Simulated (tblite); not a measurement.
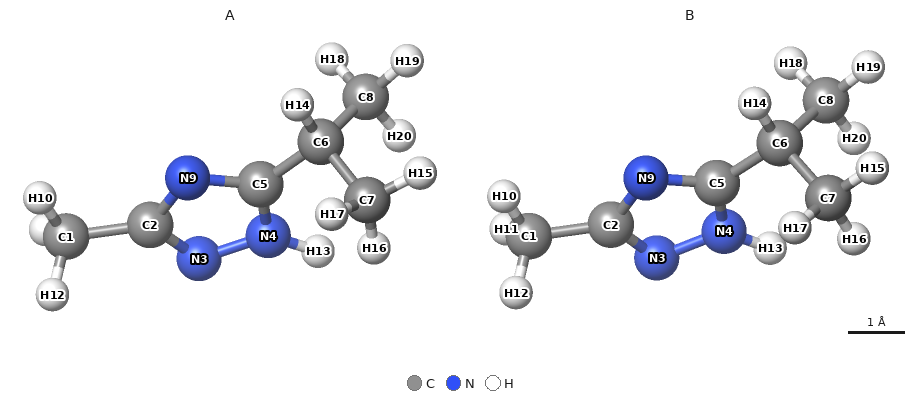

Two geometries of C$_{6}$H$_{11}$N$_{3}$, drawn at one scale. One is the start of a relaxation, the other its converged end. Style: ball-and-stick. Shown from a free direction.

Theory: GFN2-xTB geometry optimisation, gas phase in tblite. 

Which one is relaxed?

Answer. Structure B is the relaxed one. The atom that moves furthest after the best rigid fit is H16 (0.40 Å). Largest moves by element: H 0.40 Å, N 0.11 Å, C 0.08 Å. Near-neighbour distances that change, for instance: C6–C8 1.483 → 1.530 Å, C1–H10 1.128 → 1.086 Å, C1–C2 1.520 → 1.482 Å, N4–H13 1.042 → 1.007 Å. Among the angles between lasting bonds that change: N3–N4–H13 128.3° → 120.2°, C6–C7–H17 103.9° → 110.4°, C2–N3–N4 110.0° → 103.8°. The energy falls by 0.658 eV in 59 geometry steps.

Time and hardware: the GFN2-xTB geometry optimisation behind this (20 atoms in its input) needed 0.38 s of wall time on one thread of Arm Neoverse V1, with a peak memory of 0.18 GiB. The host was shared with other jobs, which can slow a run.
